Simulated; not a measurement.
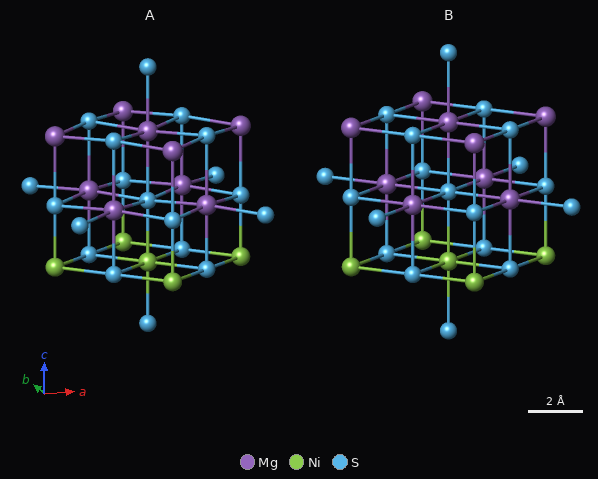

Two geometries of crystalline Mg$_{2}$NiS$_{3}$ (a generated structure, set up in I4/mmm) (coarse preliminary run), drawn at one scale. One is the start of a relaxation, the other its converged end. A ball-and-stick model of the atoms within 5.8 Å of the atom that moves most (axes of the conventional cell (2 times the calculation's cell)), seen slightly off an axis. Lengths and directions refer to the drawn axes.

Method: DFT PBE, scalar-relativistic, plane waves, PAW. Set-up: plane-wave cutoff 420 eV; k-point mesh 6 × 6 × 6; occupations gaussian; smearing width 0.1 eV; collinear spin; cell and atoms relaxed; force threshold 0.04 eV/Å; at most 70 steps.

Which of the two is the end point?

Answer. Structure A is the relaxed one. The largest moves relative to the cell, 0.13 Å, are those of S atoms. Largest moves by element: S 0.13 Å, Mg 0.03 Å. Ni stays in place. The drawn cell changes as follows: a = b 3.783 → 3.612 Å (−4.5 %), c 16.051 → 15.001 Å (−6.5 %); the volume changes by −14.8 %. Some distances before and after: Ni–S 2.675 → 2.365 Å, Mg–S 2.675 → 2.468 Å, Ni–S 2.675 → 2.554 Å, Mg–S 2.675 → 2.556 Å. Bond angles that change, for instance: Mg–S–Mg 180.0° → 175.4°, S–Mg–S 180.0° → 175.4°, Mg–S–Mg 90.0° → 87.7°. The space group stays I4/mmm (No. 139). Over 4 accepted moves (5 points after the start) the energy falls by 107 meV per atom. Largest force component: 0.47 eV/Å at the start, 0.015 eV/Å at the end. The pressure goes from −8.49 to −0.02 GPa. At 1 point the geometry stayed and the basis and grid were re-selected for the new cell (energy shift of 0.3 meV per atom at most each time). The program noted that the starting moments weren't kept. The run may lie on a higher electronic state than the lowest, so the end point isn't shown to be the ground-state structure.

Cost: the PBE cell relaxation behind this (6 atoms in its input) needed 3.3 min (wall time) on one thread of Intel Xeon Platinum 8488C (Sapphire Rapids), with a peak memory of 0.85 GiB. The command was `dft run input.yaml --threads 1 --pin off --max-ram 2560MiB --backend cpu --events-out ev --progress --plain --runs-dir out`. The host was shared, so the time is rough. The program was a development build.
